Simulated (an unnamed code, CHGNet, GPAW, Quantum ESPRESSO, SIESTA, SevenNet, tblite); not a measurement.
**SIESTA runs on generalised stacking fault on (111) (glide set) of a GaP-AlP solid solution (72 atoms)**

Wanted: SIESTA inputs and outputs for generalised stacking fault on (111) (glide set) of a GaP-AlP solid solution (72 atoms), checked against a plane-wave reference.

Program: SIESTA 5.4.2. Level of theory: the method is named at each step. Results are calculated unless marked as measured.

### Step 1. Starting point

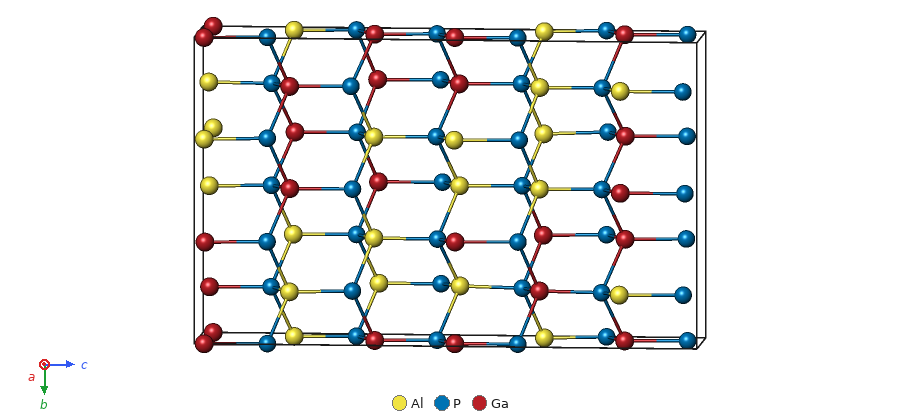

The starting structure, seen from the side, with the c axis across the page (aluminium yellow, phosphorus blue, gallium red). Bonds to atoms that aren't drawn are left out. Some periodic images of atoms are drawn too.

The cell holds 72 atoms: 18 Al, 36 P and 18 Ga. Its edges and angles: a = 6.683 Å, b = 11.576 Å, c = 19.233 Å, α = 90.0°, β = 83.3°, γ = 90.0°. Zinc-blende GaP lattice (a = 5.4569 Å, the value set for the mixture), cell with z along [111], 1 x 3 x 2 periods; the third cell vector is tilted by 0.333 of 1/2[11-2] and lengthened by 0.2 Å, so the cell holds one fault (glide set); displaced by a Gaussian of 0.01 Å; 18 of 36 Ga sites given to Al at random (lattice constant by Vegard's rule between GaP and AlP). Then every atom was moved at random, 0.02 Å r.m.s. a Cartesian component. The structure's axis is c.

The yardstick, on the same geometry:

- method: Kohn-Sham DFT, PBE, SSSP efficiency 1.3.0 pseudopotentials, plane waves (Quantum ESPRESSO 7.5); sssp-pbe-1.3.0-efficiency, cutoffs 60/480 Ry, Γ point
- r.m.s. force component: 0.4078 eV/Å
- longest force: 1.63 eV/Å
- pressure: 1.177 GPa
- gap (highest filled to lowest empty level): 1.326 eV
- time: 12 min on 4 MPI ranks of Arm Neoverse V1, shared host
- CPU time: 49 min

### Step 2. PBE, DZP, shift 0.01 Ry, mesh 300 Ry

Method: Kohn-Sham DFT, PBE, PseudoDojo 0.4.1 norm-conserving pseudopotentials (converted to PSML), numerical atomic orbitals (DZP), diagonalisation.

The .psml files are PseudoDojo norm-conserving potentials that we converted to this format, checked against plane waves on the same files for H, C, O, Si, Ge and Ca alone.

Input file input.fdf:

```
SystemLabel cell
NumberOfAtoms 72
NumberOfSpecies 3
%block ChemicalSpeciesLabel
  1 13 Al
  2 15 P
  3 31 Ga
%endblock ChemicalSpeciesLabel
LatticeConstant 1.0 Ang
%block LatticeVectors
  6.68331 0.00000 0.00000
  0.00000 11.57583 0.00000
  2.22775 0.00000 19.10326
%endblock LatticeVectors
PAO.BasisSize DZP
PAO.EnergyShift 0.01 Ry
XC.Functional GGA
XC.Authors PBE
MeshCutoff 300 Ry
%block kgrid_Monkhorst_Pack
  1 0 0 0.0
  0 1 0 0.0
  0 0 1 0.0
%endblock kgrid_Monkhorst_Pack
SolutionMethod diagon
OccupationFunction FD
ElectronicTemperature 580 K
SCF.Mixer.Method Pulay
SCF.Mixer.Weight 0.05
SCF.Mixer.History 8
SCF.Mix Hamiltonian
MaxSCFIterations 300
SCF.DM.Tolerance 1e-04
SCF.H.Tolerance 1.0e-3 eV
WriteForces T
Write.HirshfeldPop T
Write.VoronoiPop T
Write.DM F
Write.H F
XML.Write F
AtomicCoordinatesFormat Fractional
%block AtomicCoordinatesAndAtomicSpecies
  0.49145 0.16431 0.02009 1
  0.45675 0.16787 0.14487 2
  0.76548 0.16572 0.18579 3
  0.72817 0.16438 0.30691 2
  0.99579 0.00043 0.01995 3
  0.94437 0.99960 0.14477 2
  0.27050 0.00024 0.18607 1
  0.22436 0.99906 0.30921 2
  0.54591 0.00040 0.35110 3
  0.51132 0.99844 0.47452 2
  0.49556 0.50265 0.02129 1
  0.44892 0.50098 0.14394 2
  0.77544 0.49883 0.18639 3
  0.73017 0.49997 0.31019 2
  0.99495 0.33232 0.02018 1
  0.94915 0.32897 0.14462 2
  0.26976 0.33286 0.18769 3
  0.22364 0.33356 0.31047 2
  0.54346 0.33627 0.34954 1
  0.51599 0.33370 0.47320 2
  0.04920 0.16667 0.34803 3
  0.00771 0.16708 0.47246 2
  0.32546 0.16784 0.51535 3
  0.29027 0.16604 0.63842 2
  0.60802 0.16628 0.68052 1
  0.56268 0.16755 0.80403 2
  0.82523 0.99780 0.51547 3
  0.78441 0.99855 0.63983 2
  0.10731 0.00241 0.68073 1
  0.06687 0.99821 0.80375 2
  0.38597 0.99916 0.84534 3
  0.33875 0.99826 0.96968 2
  0.49612 0.83286 0.02173 3
  0.45351 0.83210 0.14320 2
  0.77622 0.83619 0.18564 1
  0.73150 0.83277 0.31001 2
  0.99359 0.66856 0.02148 3
  0.95220 0.66660 0.14428 2
  0.27460 0.66644 0.18426 1
  0.23277 0.66659 0.30945 2
  0.55564 0.66561 0.34968 1
  0.50800 0.66851 0.47527 2
  0.05172 0.50088 0.34986 3
  0.00737 0.50102 0.47632 2
  0.32738 0.50039 0.51602 1
  0.28506 0.49965 0.63988 2
  0.61290 0.49783 0.67995 1
  0.56115 0.49884 0.80319 2
  0.82269 0.33321 0.51411 1
  0.79116 0.33219 0.64286 2
  0.10338 0.33646 0.67955 1
  0.06264 0.32963 0.80634 2
  0.38460 0.33071 0.84673 3
  0.34636 0.33032 0.96887 2
  0.88445 0.16588 0.84544 1
  0.84635 0.16694 0.96931 2
[... 12 atom lines left out ...]
  0.88830 0.49849 0.84571 3
  0.84075 0.49911 0.97337 2
  0.88682 0.83091 0.84356 1
  0.84487 0.83067 0.96998 2
%endblock AtomicCoordinatesAndAtomicSpecies
```

Command:

```console
OMP_NUM_THREADS=1 mpirun -np 2 siesta < input.fdf > output.txt
```

The program printed:

```text
Version         : 5.4.2
reinit: System Name:
reinit: System Label: cell
initatom: Reading input for the pseudopotentials and atomic orbitals ----------
Species number:   1 Atomic number:   13 Label: Al
Species number:   2 Atomic number:   15 Label: P
Species number:   3 Atomic number:   31 Label: Ga
Ground state valence configuration (from tables):   3s02  3p01  3d00  4f00
Ground state valence configuration (from tables):   3s02  3p03  3d00  4f00
Ground state valence configuration (from tables):   4s02  4p01  4d00  4f00
---- Processing specs for species: Al
GGA--PBE XC_GGA_X_PBE--XC_GGA_C_PBE pb
---- Processing specs for species: P
GGA--PBE XC_GGA_X_PBE--XC_GGA_C_PBE pb
---- Processing specs for species: Ga
GGA--PBE XC_GGA_X_PBE--XC_GGA_C_PBE pb
Semicore shell(s) with 10 electrons included in the valence for Ga
Semicore shell(s): 3d
Fallback to non-perturbative polarization scheme for Ga
Please see the manual if this is not desired in principle
Al pseudopotential only contains V_ls up to l=2 -- lmxkb reset.
P pseudopotential only contains V_ls up to l=2 -- lmxkb reset.
Ga pseudopotential only contains V_ls up to l=2 -- lmxkb reset.
Using PAO.SplitTailNorm
%block ChemicalSpeciesLabel
    1   13 Al                      # Species index, atomic number, species label
    2   15 P                       # Species index, atomic number, species label
    3   31 Ga                      # Species index, atomic number, species label
%endblock ChemicalSpeciesLabel
%block PAO.Basis                 # Define Basis set
Al                    2                    # Species label, number of l-shells
 n=3   0   2                         # n, l, Nzeta
   6.130      4.449
   1.000      1.000
 n=3   1   2 P   1                   # n, l, Nzeta, Polarization, NzetaPol
   7.969      5.883
[...]
P                     2                    # Species label, number of l-shells
 n=3   0   2                         # n, l, Nzeta
[...]
n=3   1   2 P   1                   # n, l, Nzeta, Polarization, NzetaPol
[...]
Ga                    4                    # Species label, number of l-shells
 n=4   0   2                         # n, l, Nzeta
[...]
n=4   1   2                         # n, l, Nzeta
   7.969      5.866
   1.000      1.000
 n=3   2   1                         # n, l, Nzeta
   3.094
   1.000
 n=4   2   1                         # n, l, Nzeta
   7.969
   1.000
%endblock PAO.Basis
coor:   Atomic-coordinates input format  =     Fractional
siesta: System type = bulk
initatomlists: Number of atoms, orbitals, and projectors:     72  1026  1296
siesta: ******************** Simulation parameters ****************************
Total number of electrons:   468.000000
Total ionic charge:   468.000000
 Kpoints in:            1 . Kpoints trimmed:            1
siesta: k-grid: Number of k-points = 1
siesta: k-points from Monkhorst-Pack grid
siesta: k-cutoff (effective) =     3.342 Ang
siesta: k-point supercell and displacements
siesta: k-grid:     1     0     0      0.000
siesta: k-grid:     0     1     0      0.000
siesta: k-grid:     0     0     1      0.000
                     ====================================
                        Single-point calculation
                     ====================================
outcell: Unit cell vectors (Ang):
        6.683310    0.000000    0.000000
        0.000000   11.575830    0.000000
        2.227750    0.000000   19.103260
outcell: Cell vector modules (Ang)   :    6.683310   11.575830   19.232717
outcell: Cell angles (23,13,12) (deg):     90.0000     83.3484     90.0000
outcell: Cell volume (Ang**3)        :   1477.9210
Gamma-point calculation with interaction between periodic images
Gamma-point calculation with interaction between periodic images
Some features might not work optimally:
Some features might not work optimally:
e.g. DM initialization from atomic data
e.g. DM initialization from atomic data
new_DM -- step:     1
Initializing Density Matrix...
Attempting to read DM from file... Failed...
DM filled with atomic data:
InitMesh: MESH = 72 x 128 x 200 = 1843200
InitMesh: Mesh cutoff (required, used) =   300.000   302.933 Ry
stepf: Fermi-Dirac step function
        iscf     Eharris(eV)        E_KS(eV)     FreeEng(eV)     dDmax    Ef(eV) dHmax(eV)
   scf:    1   -45347.227517   -45373.254868   -45373.254868  1.750277 -4.090173  6.416952
   scf:    2   -45378.138648   -45375.758750   -45375.758750  0.009207 -4.053368  5.451174
   scf:    3   -45386.283277   -45381.716501   -45381.716503  0.034004 -3.941856  3.236791
[...]
scf:   17   -45384.279337   -45384.279334   -45384.279343  0.000146 -3.825797  0.001142
   scf:   18   -45384.279334   -45384.279334   -45384.279343  0.000008 -3.825778  0.000957
SCF Convergence by DM+H criterion
max |DM_out - DM_in|         :     0.0000079205
max |H_out - H_in|      (eV) :     0.0009566748
SCF cycle converged after 18 iterations
Using DM_out to compute the final energy and forces
siesta: E_KS(eV) =           -45384.2793
siesta: E_KS - E_eggbox =    -45384.2793
siesta: Atomic forces (eV/Ang):
     1    0.360160    0.042871   -1.074684
     2   -0.632691   -0.309446   -0.379419
     3    0.150989   -0.128448    0.094661
[...]
71   -0.228129    0.010882    0.482770
    72   -0.290722    0.362736    0.463318
----------------------------------------
   Tot    0.002582    0.005401    0.013826
----------------------------------------
   Max    1.616224
   Res    0.417319    sqrt( Sum f_i^2 / 3N )
----------------------------------------
   Max    1.616224    constrained
Stress tensor Voigt[x,y,z,yz,xz,xy] (kbar):       32.37      -63.48       -6.34        0.82        2.96        0.02
(Free)E + p*V (eV/cell)   -45372.7627
Target enthalpy (eV/cell)   -45384.2793
siesta: Program's energy decomposition (eV):
siesta: Ebs     =     -6233.510904
siesta: Eions   =     56171.092451
siesta: Ena     =      7224.209507
siesta: Ekin    =     33632.249510
siesta: Enl     =    -17489.862131
siesta: DEna    =       217.338414
siesta: DUscf   =        14.047836
siesta: Ex      =    -11987.273356
siesta: Ec      =      -823.896664
siesta: Exc     =    -12811.170020
siesta: Eharris =    -45384.279334
siesta: Etot    =    -45384.279334
siesta: FreeEng =    -45384.279343
siesta: Final energy (eV):
siesta:  Band Struct. =   -6233.510904
siesta:       Kinetic =   33632.249510
siesta:       Hartree =   16670.023229
siesta:         Exch. =  -11987.273356
siesta:         Corr. =    -823.896664
siesta:   Exch.-corr. =  -12811.170020
siesta:  Ion-electron =  -63866.197398
siesta:       Ion-ion =  -19009.184655
siesta:         Total =  -45384.279334
siesta:         Fermi =      -3.825778
siesta: Stress tensor (static) (eV/Ang**3):
siesta:     0.020203    0.000014    0.001849
siesta:     0.000014   -0.039623    0.000510
siesta:     0.001849    0.000510   -0.003957
siesta: Cell volume =       1477.921043 Ang**3
siesta: Pressure (static):
siesta:                Solid            Molecule  Units
siesta:           0.00008487         -0.00022638  Ry/Bohr**3
siesta:           0.00779247         -0.02078537  eV/Ang**3
siesta:          12.48491456        -33.30183647  kBar
    Orbital volume contribution        =          61.501492 eV
    (Free)E + p_basis*V_orbitals       =      -45322.777851 eV
    (Free)Eharris+ p_basis*V_orbitals  =      -45322.777851 eV
Hirshfeld Atomic Populations:
Atom #   charge [q] valence [e]  Species
     1     0.133576    2.866424  Al
     2    -0.154557    5.154557  P
     3     0.180443   12.819557  Ga
     4    -0.163445    5.163445  P
     5     0.171666   12.828334  Ga
     6    -0.156631    5.156631  P
     7     0.139641    2.860359  Al
[...]
9     0.183288   12.816712  Ga
[...]
11     0.130292    2.869708  Al
[...]
--------------------
 Total     0.000025
Voronoi Atomic Populations:
Atom #   charge [q] valence [e]  Species
[...]
59     0.190373    2.809627  Al
[...]
67     0.203871   12.796129  Ga
[...]
69     0.214122   12.785878  Ga
    70    -0.214766    5.214766  P
    71     0.194745    2.805255  Al
    72    -0.201447    5.201447  P
--------------------
 Total     0.000025
```

Banners, paths, timers and routine set-up lines are dropped from the logs unmarked, and long logs keep their key lines alone; longer cuts are marked.

Against the reference:

```
r.m.s. force component                           : 0.4173 eV/Å
r.m.s. difference of force components            : 24.16 meV/Å
longest difference of force vectors              : 95.07 meV/Å
force difference over r.m.s. force               : 5.925 %
slope of forces against the reference's          : 1.022
correlation of force components                  : 0.9986
gap (highest filled to lowest empty level) : 1.278 eV
gap difference                                   : -0.0476 eV
pressure                                         : 1.248 GPa
pressure difference                              : 0.0718 GPa
```

Length of the force difference by element (eV/Å):

```
element  atoms   mean   most
     Al     18  0.030  0.046
     Ga     18   0.03  0.045
      P     36  0.048  0.095
```

Levels nearest the highest filled one (eV from it): -1.13, -1.06, -1.03, -0.99, -0.95, -0.74, -0.69, -0.62, -0.57, -0.44, -0.06, 0.00, 1.28, 1.56, 1.66, 1.71, 1.78, 1.91, 1.96, 2.00, 2.09, 2.13, 2.20, 2.27.

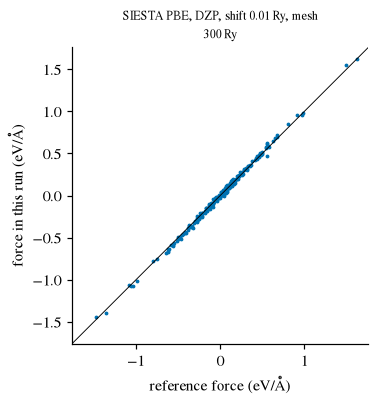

Force components against those of the reference; the line marks equality.

The surroundings of P68, which bears the longest force, nearest first, numbered as they follow in the input and with coordinates relative to it.

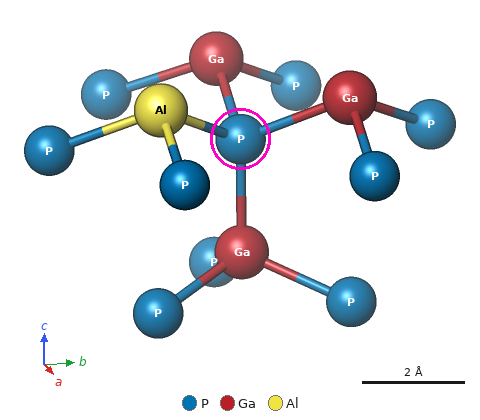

The atoms of the table, within 3.9 Å (arrows a, b, c point along x, y, z); some may hide others; the central atom is ringed.

```
atom      x      y      z  distance (Å)  bonds  Hirshfeld charge (e)     Fx     Fy  Fz (eV/Å)
 P68   0.00   0.00   0.00          0.00      4                 -0.17   0.01   0.00       1.62
Ga67   0.00   0.02  -2.32          2.32      4                  0.18   0.09   0.07      -0.28
Al11   1.14  -1.88   1.03          2.43      4                  0.13  -0.18  -0.36      -1.39
Ga37  -2.21   0.04   1.03          2.44      4                  0.17   0.23  -0.32      -1.06
Ga33   1.15   1.94   1.04          2.48      4                  0.17   0.06  -0.09      -1.45
 P66  -2.20  -0.01  -3.13          3.82      4                 -0.16   0.00   0.14      -0.21
 P72  -3.32   1.91   0.05          3.83      4                 -0.17  -0.29   0.36       0.46
 P48   1.10  -1.93  -3.14          3.84      4                 -0.16   0.59   0.13       0.05
 P32  -0.02   3.85   0.04          3.85      4                 -0.17   0.32   0.04       0.98
 P70  -3.34  -1.93   0.11          3.86      4                 -0.17   0.00   0.02       0.44
 P70   3.34  -1.93   0.11          3.86      4                 -0.17   0.00   0.02       0.44
 P72   3.36   1.91   0.05          3.87      4                 -0.17  -0.29   0.36       0.46
 P54   0.03  -3.88   0.03          3.88      4                 -0.17  -0.14   0.41       1.55
 P62   1.14   1.97  -3.15          3.88      4                 -0.16   0.28  -0.47       0.17
```

Forces lie 5.9 % from the reference's.

### Step 3. PBE, DZP, shift 0.02 Ry, mesh 300 Ry

Method: Kohn-Sham DFT, PBE, PseudoDojo 0.4.1 norm-conserving pseudopotentials (converted to PSML), numerical atomic orbitals (DZP), diagonalisation.

Changes to input.fdf since step 2:

```diff
@@ -15,3 +15,3 @@
 PAO.BasisSize DZP
-PAO.EnergyShift 0.01 Ry
+PAO.EnergyShift 0.02 Ry
 XC.Functional GGA
```

The program printed:

```text
Version         : 5.4.2
reinit: System Name:
reinit: System Label: cell
initatom: Reading input for the pseudopotentials and atomic orbitals ----------
Species number:   1 Atomic number:   13 Label: Al
Species number:   2 Atomic number:   15 Label: P
Species number:   3 Atomic number:   31 Label: Ga
Ground state valence configuration (from tables):   3s02  3p01  3d00  4f00
Ground state valence configuration (from tables):   3s02  3p03  3d00  4f00
Ground state valence configuration (from tables):   4s02  4p01  4d00  4f00
---- Processing specs for species: Al
GGA--PBE XC_GGA_X_PBE--XC_GGA_C_PBE pb
---- Processing specs for species: P
GGA--PBE XC_GGA_X_PBE--XC_GGA_C_PBE pb
---- Processing specs for species: Ga
GGA--PBE XC_GGA_X_PBE--XC_GGA_C_PBE pb
[... lines left out ...]
Total number of electrons:   468.000000
[... lines left out ...]
stepf: Fermi-Dirac step function
        iscf     Eharris(eV)        E_KS(eV)     FreeEng(eV)     dDmax    Ef(eV) dHmax(eV)
[... lines left out ...]
SCF Convergence by DM+H criterion
[... lines left out ...]
SCF cycle converged after 17 iterations
[... lines left out ...]
   Max    1.608766
[... lines left out ...]
   Max    1.608766    constrained
Stress tensor Voigt[x,y,z,yz,xz,xy] (kbar):       35.52      -61.97       -1.37        0.90        2.72        0.05
[... lines left out ...]
siesta: Etot    =    -45365.983345
siesta: FreeEng =    -45365.983353
siesta: Final energy (eV):
siesta:  Band Struct. =   -5828.088641
siesta:       Kinetic =   33795.154252
siesta:       Hartree =   16741.027002
siesta:         Exch. =  -12003.892090
siesta:         Corr. =    -824.251656
siesta:   Exch.-corr. =  -12828.143746
siesta:  Ion-electron =  -63746.378525
siesta:       Ion-ion =  -19327.642329
siesta:         Total =  -45365.983345
siesta:         Fermi =      -3.127208
siesta: Stress tensor (static) (eV/Ang**3):
siesta:     0.022169    0.000030    0.001699
siesta:     0.000030   -0.038678    0.000559
siesta:     0.001699    0.000559   -0.000854
siesta: Cell volume =       1477.921043 Ang**3
siesta: Pressure (static):
siesta:                Solid            Molecule  Units
siesta:           0.00006303         -0.00025143  Ry/Bohr**3
siesta:           0.00578728         -0.02308518  eV/Ang**3
siesta:           9.27223868        -36.98652828  kBar
    Orbital volume contribution        =          46.049132 eV
    (Free)E + p_basis*V_orbitals       =      -45319.934221 eV
    (Free)Eharris+ p_basis*V_orbitals  =      -45319.934223 eV
Hirshfeld Atomic Populations:
Atom #   charge [q] valence [e]  Species
     1     0.101956    2.898044  Al
     2    -0.131644    5.131644  P
     3     0.169161   12.830839  Ga
     4    -0.147169    5.147169  P
     5     0.158667   12.841333  Ga
     6    -0.133252    5.133252  P
     7     0.106804    2.893196  Al
[...]
9     0.169950   12.830050  Ga
[...]
11     0.098988    2.901012  Al
[...]
--------------------
 Total     0.000014
Voronoi Atomic Populations:
Atom #   charge [q] valence [e]  Species
[...]
59     0.159812    2.840188  Al
[...]
67     0.190882   12.809118  Ga
[...]
69     0.199459   12.800541  Ga
    70    -0.194719    5.194719  P
    71     0.167604    2.832396  Al
    72    -0.186541    5.186541  P
--------------------
 Total     0.000016
```

Compared with the plane-wave run:

```
r.m.s. force component                           : 0.4109 eV/Å
r.m.s. difference of force components            : 29.98 meV/Å
longest difference of force vectors              : 99.87 meV/Å
force difference over r.m.s. force               : 7.352 %
slope of forces against the reference's          : 1.005
correlation of force components                  : 0.9973
gap (highest filled to lowest empty level) : 1.291 eV
gap difference                                   : -0.0347 eV
pressure                                         : 0.9273 GPa
pressure difference                              : -0.2494 GPa
```

Against the first run (5.9 %), the force difference from the reference is 7.4 %.

(Part 1 of 2 ends here.)

[Also dropped from logs without a mark: logging warnings of Python, and SIESTA's first energy breakdown and zero terms.]

[Logs are printed without paths, hosts, clocks, repeated set-up lines and the standing remarks that a program may print on its own settings, such as how far it seeks lower states.]

[Hosts, paths, dates, database ids (printed as entryN), source tags and the programs' standing remarks are cut or masked in the printed files.]
